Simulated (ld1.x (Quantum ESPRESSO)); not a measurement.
# Ce: variants of one TM potential, part 2 of 3

One potential is built and tested. Then one design choice at a time is changed, to learn what it costs or gains.

ld1.x (Quantum ESPRESSO) 7.5; first potential BLYP, fully relativistic. Earlier steps stand in the parts before.

## Step 3: Configuration tests

File Ce.test.in:

```
 &input
   title='Ce', zed=58., rel=2, dft='BLYP', iswitch=2,
   config='[Xe] 4f1 5d1 6s2 6p0', rel_dist='average'
 /
 &test
   file_pseudo='Ce.UPF', nconf=8,
   configts(1)='4f1 5s2 5p6 5d1 6s2 6p0',
   configts(2)='4f1 5s2 5p6 5d1 6s1 6p0',
   configts(3)='4f1 5s2 5p6 5d1 6s0 6p0',
   configts(4)='4f1 5s2 5p6 5d0 6s0 6p0',
   configts(5)='4f2 5s2 5p6 5d0 6s2 6p0',
   configts(6)='4f1 5s2 5p6 5d1 6s1.5 6p0',
   configts(7)='4f1 5s2 5p6 5d2 6s0 6p0',
   configts(8)='4f0 5s2 5p6 5d2 6s1 6p0'
 /
```

Started as:

```sh
$ ld1.x < Ce.test.in > Ce.test.out
```

Ce.test.out, the pseudopotential blocks, each with the warnings that came before it:

```text
     ---------------------- Testing the pseudopotential ----------------------

     Ce
     dirac relativistic calculation

     atomic number is 58.00   valence charge is 12.00
     dft =BLYP   lsd =0 sic =0 latt =0  beta=0.20 tr2=1.0E-14
     mesh =1255 r(mesh) = 100.94310 xmin = -7.00 dx = 0.01250

     n l  j  nl             e AE (Ry)       e PS (Ry)    De AE-PS (Ry)
     4 3 2.5 4F   1( 0.43)       -0.39219       -0.39211       -0.00008
     4 3 3.5 4F   1( 0.57)       -0.36780       -0.36782        0.00001
     1 0 0.5 5S   1( 2.00)       -2.96279       -2.96279       -0.00000
     2 1 0.5 5P   1( 2.00)       -1.82878       -1.82878        0.00000
     2 1 1.5 5P   1( 4.00)       -1.62578       -1.62578        0.00001
     3 2 1.5 5D   1( 0.40)       -0.21979       -0.21979       -0.00000
     3 2 2.5 5D   1( 0.60)       -0.20508       -0.20508        0.00000
     2 0 0.5 6S   1( 2.00)       -0.26379       -0.23350       -0.03029  !
     3 1 0.5 6P   1( 0.00)       -0.09729       -0.10410        0.00680  !
     3 1 1.5 6P   1( 0.00)       -0.08442       -0.10975        0.02533  !

     eps = 2.8E-15  iter = 21

     Etot =  -17731.875289 Ry,   -8865.937644 Ha, -241254.453673 eV
     Etotps =  -108.915344 Ry,     -54.457672 Ha,   -1481.868750 eV

     Ekin =      35.902020 Ry,      17.951010 Ha,     488.471862 eV
     Encl =    -145.776842 Ry,     -72.888421 Ha,   -1983.394977 eV
     Ehrt =      62.264333 Ry,      31.132167 Ha,     847.149414 eV
     Ecxc =     -44.546001 Ry,     -22.273000 Ha,    -606.079213 eV
     (Ecc =     -31.297929 Ry,     -15.648965 Ha,    -425.830021 eV)
     Epseu=     -16.758855 Ry,      -8.379427 Ha,    -228.015837 eV

     ---------------------- End of pseudopotential test ----------------------

     ---------------------- Testing the pseudopotential ----------------------

     Ce
     [...]
     n l  j  nl             e AE (Ry)       e PS (Ry)    De AE-PS (Ry)
     4 3 2.5 4F   1( 0.43)       -0.82924       -0.80917       -0.02007  !
     4 3 3.5 4F   1( 0.57)       -0.80476       -0.78480       -0.01995  !
     1 0 0.5 5S   1( 2.00)       -3.39939       -3.37927       -0.02012  !
     2 1 0.5 5P   1( 2.00)       -2.26409       -2.24422       -0.01987  !
     2 1 1.5 5P   1( 4.00)       -2.06035       -2.04083       -0.01953  !
     3 2 1.5 5D   1( 0.40)       -0.62902       -0.61657       -0.01245  !
     3 2 2.5 5D   1( 0.60)       -0.61240       -0.60037       -0.01203  !
     2 0 0.5 6S   1( 1.00)       -0.62310       -0.58317       -0.03993  !
     3 1 0.5 6P   1( 0.00)       -0.41395       -0.42985        0.01590  !
     3 1 1.5 6P   1( 0.00)       -0.39221       -0.50987        0.11766  !

     eps = 4.5E-15  iter = 24

     Etot =  -17731.435881 Ry,   -8865.717941 Ha, -241248.475233 eV
     Etotps =  -108.511147 Ry,     -54.255573 Ha,   -1476.369361 eV
     dEtot_ae =       0.439407 Ry
     dEtot_ps =       0.404198 Ry,   Delta E=       0.035210 Ry

     [...]
     ---------------------- End of pseudopotential test ----------------------

     Warning: n=1, l=0 expected 0 nodes, found 1
     Warning: n=4, l=3 expected 0 nodes, found 1
     ---------------------- Testing the pseudopotential ----------------------

     Ce
     [...]
     n l  j  nl             e AE (Ry)       e PS (Ry)    De AE-PS (Ry)
     4 3 2.5 4F   1( 0.43)       -1.33919       -1.29136       -0.04782  !
     4 3 3.5 4F   1( 0.57)       -1.31453       -1.26687       -0.04766  !
     1 0 0.5 5S   1( 2.00)       -3.90731       -3.86022       -0.04709  !
     2 1 0.5 5P   1( 2.00)       -2.76863       -2.72278       -0.04585  !
     2 1 1.5 5P   1( 4.00)       -2.56313       -2.51837       -0.04476  !
     3 2 1.5 5D   1( 0.40)       -1.09686       -1.06898       -0.02788  !
     3 2 2.5 5D   1( 0.60)       -1.07811       -1.05114       -0.02697  !
     2 0 0.5 6S   1( 0.00)       -1.02227       -0.97411       -0.04816  !
     3 1 0.5 6P   1( 0.00)       -0.77130       -0.80337        0.03207  !
     3 1 1.5 6P   1( 0.00)       -0.74028       -0.96237        0.22209  !

     eps = 6.2E-15  iter = 15

     Etot =  -17730.615788 Ry,   -8865.307894 Ha, -241237.317293 eV
     Etotps =  -107.735337 Ry,     -53.867669 Ha,   -1465.813934 eV
     dEtot_ae =       1.259501 Ry
     dEtot_ps =       1.180007 Ry,   Delta E=       0.079493 Ry

     [...]
     ---------------------- End of pseudopotential test ----------------------

     Warning: n=3, l=1 expected 1 nodes, found 2
     ---------------------- Testing the pseudopotential ----------------------

     Ce
     [...]
     n l  j  nl             e AE (Ry)       e PS (Ry)    De AE-PS (Ry)
     4 3 2.5 4F   1( 0.43)       -2.10538       -2.02744       -0.07794  !
     4 3 3.5 4F   1( 0.57)       -2.08019       -2.00264       -0.07755  !
     1 0 0.5 5S   1( 2.00)       -4.66029       -4.59470       -0.06559  !
     2 1 0.5 5P   1( 2.00)       -3.50547       -3.44593       -0.05954  !
     2 1 1.5 5P   1( 4.00)       -3.29242       -3.23541       -0.05701  !
     3 2 1.5 5D   1( 0.00)       -1.74731       -1.71125       -0.03606  !
     3 2 2.5 5D   1( 0.00)       -1.72461       -1.68965       -0.03496  !
     2 0 0.5 6S   1( 0.00)       -1.54206       -1.47412       -0.06794  !
     3 1 0.5 6P   1( 0.00)       -1.23704       -1.29175        0.05471  !
     3 1 1.5 6P   1( 0.00)       -1.19337       -1.55138        0.35801  !

     eps = 1.9E-15  iter = 10

     Etot =  -17729.212310 Ry,   -8864.606155 Ha, -241218.222000 eV
     Etotps =  -106.363147 Ry,     -53.181574 Ha,   -1447.144338 eV
     dEtot_ae =       2.662979 Ry
     dEtot_ps =       2.552197 Ry,   Delta E=       0.110782 Ry

     [...]
     ---------------------- End of pseudopotential test ----------------------

     ---------------------- Testing the pseudopotential ----------------------

     Ce
     [...]
     n l  j  nl             e AE (Ry)       e PS (Ry)    De AE-PS (Ry)
     4 3 2.5 4F   1( 0.86)       -0.04218       -0.03967       -0.00251
     4 3 3.5 4F   1( 1.14)       -0.02171       -0.01934       -0.00237
     1 0 0.5 5S   1( 2.00)       -2.73840       -2.71428       -0.02412  !
     2 1 0.5 5P   1( 2.00)       -1.64126       -1.65073        0.00947  !
     2 1 1.5 5P   1( 4.00)       -1.45285       -1.46627        0.01343  !
     3 2 1.5 5D   1( 0.00)       -0.15051       -0.15503        0.00452
     3 2 2.5 5D   1( 0.00)       -0.13944       -0.14381        0.00437
     2 0 0.5 6S   1( 2.00)       -0.24088       -0.21677       -0.02411  !
     3 1 0.5 6P   1( 0.00)       -0.08897       -0.09192        0.00295
     3 1 1.5 6P   1( 0.00)       -0.07778       -0.10112        0.02333  !

     eps = 7.4E-15  iter = 27

     Etot =  -17731.891354 Ry,   -8865.945677 Ha, -241254.672249 eV
     Etotps =  -108.930202 Ry,     -54.465101 Ha,   -1482.070897 eV
     dEtot_ae =      -0.016065 Ry
     dEtot_ps =      -0.014857 Ry,   Delta E=      -0.001208 Ry

     [...]
     ---------------------- End of pseudopotential test ----------------------

     ---------------------- Testing the pseudopotential ----------------------

     Ce
     [...]
     n l  j  nl             e AE (Ry)       e PS (Ry)    De AE-PS (Ry)
     4 3 2.5 4F   1( 0.43)       -0.60048       -0.59115       -0.00933  !
     4 3 3.5 4F   1( 0.57)       -0.57605       -0.56682       -0.00923  !
     1 0 0.5 5S   1( 2.00)       -3.17100       -3.16160       -0.00940  !
     2 1 0.5 5P   1( 2.00)       -2.03658       -2.02723       -0.00935  !
     2 1 1.5 5P   1( 4.00)       -1.83332       -1.82411       -0.00922  !
     3 2 1.5 5D   1( 0.40)       -0.41599       -0.40999       -0.00600  !
     3 2 2.5 5D   1( 0.60)       -0.40035       -0.39455       -0.00579  !
     2 0 0.5 6S   1( 1.50)       -0.43739       -0.40212       -0.03526  !
     3 1 0.5 6P   1( 0.00)       -0.24889       -0.25973        0.01084  !
     3 1 1.5 6P   1( 0.00)       -0.23148       -0.30093        0.06945  !

     eps = 9.0E-15  iter = 22

     Etot =  -17731.700559 Ry,   -8865.850279 Ha, -241252.076351 eV
     Etotps =  -108.757011 Ry,     -54.378505 Ha,   -1479.714516 eV
     dEtot_ae =       0.174730 Ry
     dEtot_ps =       0.158333 Ry,   Delta E=       0.016397 Ry

     [...]
     ---------------------- End of pseudopotential test ----------------------

     ---------------------- Testing the pseudopotential ----------------------

     Ce
     [...]
     n l  j  nl             e AE (Ry)       e PS (Ry)    De AE-PS (Ry)
     4 3 2.5 4F   1( 0.43)       -0.68481       -0.65959       -0.02522  !
     4 3 3.5 4F   1( 0.57)       -0.66056       -0.63534       -0.02521  !
     1 0 0.5 5S   1( 2.00)       -3.25630       -3.22647       -0.02983  !
     2 1 0.5 5P   1( 2.00)       -2.12815       -2.09587       -0.03228  !
     2 1 1.5 5P   1( 4.00)       -1.92777       -1.89567       -0.03210  !
     3 2 1.5 5D   1( 0.80)       -0.53442       -0.51467       -0.01975  !
     3 2 2.5 5D   1( 1.20)       -0.51959       -0.50060       -0.01899  !
     2 0 0.5 6S   1( 0.00)       -0.56660       -0.53243       -0.03417  !
     3 1 0.5 6P   1( 0.00)       -0.37148       -0.38721        0.01573  !
     3 1 1.5 6P   1( 0.00)       -0.35218       -0.45783        0.10565  !

     eps = 5.6E-15  iter = 12

     Etot =  -17731.412641 Ry,   -8865.706321 Ha, -241248.159036 eV
     Etotps =  -108.508825 Ry,     -54.254413 Ha,   -1476.337774 eV
     dEtot_ae =       0.462647 Ry
     dEtot_ps =       0.406519 Ry,   Delta E=       0.056128 Ry

     [...]
     ---------------------- End of pseudopotential test ----------------------

     ---------------------- Testing the pseudopotential ----------------------

     Ce
     [...]
     n l  j  nl             e AE (Ry)       e PS (Ry)    De AE-PS (Ry)
     4 3 2.5 4F   1( 0.00)       -1.28851       -1.21371       -0.07480  !
     4 3 3.5 4F   1( 0.00)       -1.26060       -1.18620       -0.07440  !
     1 0 0.5 5S   1( 2.00)       -3.65493       -3.64552       -0.00941  !
     2 1 0.5 5P   1( 2.00)       -2.47725       -2.43202       -0.04522  !
     2 1 1.5 5P   1( 4.00)       -2.25643       -2.21725       -0.03917  !
     3 2 1.5 5D   1( 0.80)       -0.72254       -0.69499       -0.02755  !
     3 2 2.5 5D   1( 1.20)       -0.70231       -0.67562       -0.02669  !
     2 0 0.5 6S   1( 1.00)       -0.65606       -0.60660       -0.04946  !
     3 1 0.5 6P   1( 0.00)       -0.43390       -0.45833        0.02443  !
     3 1 1.5 6P   1( 0.00)       -0.41026       -0.53334        0.12308  !

     eps = 7.9E-15  iter = 18

     Etot =  -17731.062330 Ry,   -8865.531165 Ha, -241243.392800 eV
     Etotps =  -108.159996 Ry,     -54.079998 Ha,   -1471.591708 eV
     dEtot_ae =       0.812959 Ry
     dEtot_ps =       0.755349 Ry,   Delta E=       0.057611 Ry

     [...]
     ---------------------- End of pseudopotential test ----------------------
```

Excitation and ionisation energies from 4f1 5s2 5p6 5d1 6s2 6p0, with the error of the potential. A star marks tests that logged a warning.

| valence configuration | charge | ΔE all-electron (eV) | error AE − PS (meV) |
| --- | --- | --- | --- |
| 4f1 5s2 5p6 5d1 6s1 6p0 | +1 | 5.978 | +479 |
| 4f1 5s2 5p6 5d1 6s0 6p0 * | +2 | 17.136 | +1082 |
| 4f1 5s2 5p6 5d0 6s0 6p0 * | +3 | 36.232 | +1507 |
| 4f2 5s2 5p6 5d0 6s2 6p0 | 0 | -0.219 | -16 |
| 4f1 5s2 5p6 5d1 6s1.5 6p0 | +0.5 | 2.377 | +223 |
| 4f1 5s2 5p6 5d2 6s0 6p0 | +1 | 6.295 | +764 |
| 4f0 5s2 5p6 5d2 6s1 6p0 | +1 | 11.061 | +784 |

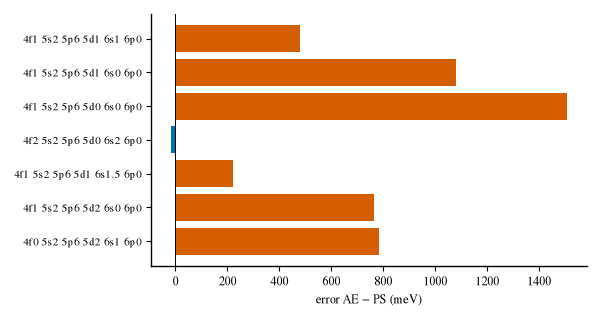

Error of the potential in each test configuration.

## Step 4: Does it scatter like the atom?

Taken from the files of the generation run. The phase is arctan(r·u′/u) with u = r·R, unwrapped, with energies in Ry. A pole is an energy at which the radial function vanishes at the test radius. The pseudo phase is shifted by a multiple of π to meet the all-electron one at the reference energy. Levels narrower than the energy grid can be missing from the poles. The last column is the largest difference on the grid between −1 and +1 Ry.

| channel | radius (bohr) | reference (Ry) | poles AE | poles PS | window around the reference with phases within 0.05 rad (Ry) | largest difference near zero (rad) |
| --- | --- | --- | --- | --- | --- | --- |
| s | 3.31 | -2.96 | -2.92, 1.88 | -2.92, 2.50 | below -0.7 | 0.481 |
| p1/2 | 3.31 | -1.83 | -1.73, 2.74 | -1.74, 1.97 | below -0.1 | 0.432 |
| p3/2 | 3.31 | -1.63 | -1.50, 2.99 | -1.50, 0.23, 4.94 | below -0.8 | 2.511 |
| d3/2 | 3.31 | -0.22 | 0.33, 4.74 | 0.33, 4.51 | below 1.8 | 0.003 |
| d5/2 | 3.31 | -0.21 | 0.37, 4.80 | 0.37, 4.50 | below 1.8 | 0.004 |
| f5/2 | 3.31 | -0.39 | -0.36, 2.65 | -0.36, 3.09 | below 0.6 | 0.192 |
| f7/2 | 3.31 | -0.37 | -0.34, 2.66 | -0.34, 3.10 | below 0.7 | 0.185 |

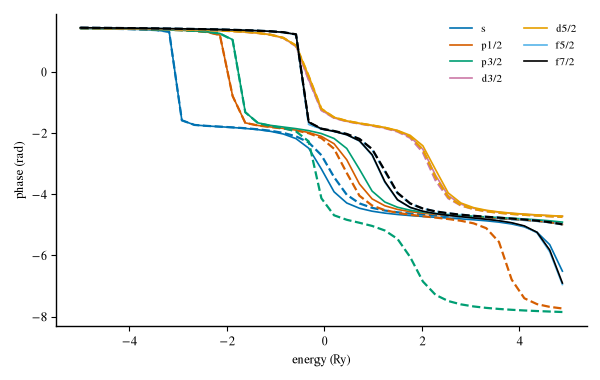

Phases by channel: all-electron solid, pseudo dashed.

## Step 5: Plane-wave convergence, by spherical Bessel functions

This step uses the generator's waves and projectors in a separate script. Basis: spherical Bessel functions vanishing at 20 bohr, q² up to the cutoff; potential fixed at the reference.

Even at 400 Ry an occupied level stays 40 mRy from its reference, so no cutoffs are read; the levels have long settled, so the basis size isn't the cause: the level found isn't the valence state, or the test fails for this file. The ghost test is not conclusive.

(Part 2 of 3 ends here.)

Timing: 8 timed runs behind this needed 1.9 to 4.9 s of wall time each (median 2.6 s), on one thread (processor not recorded).
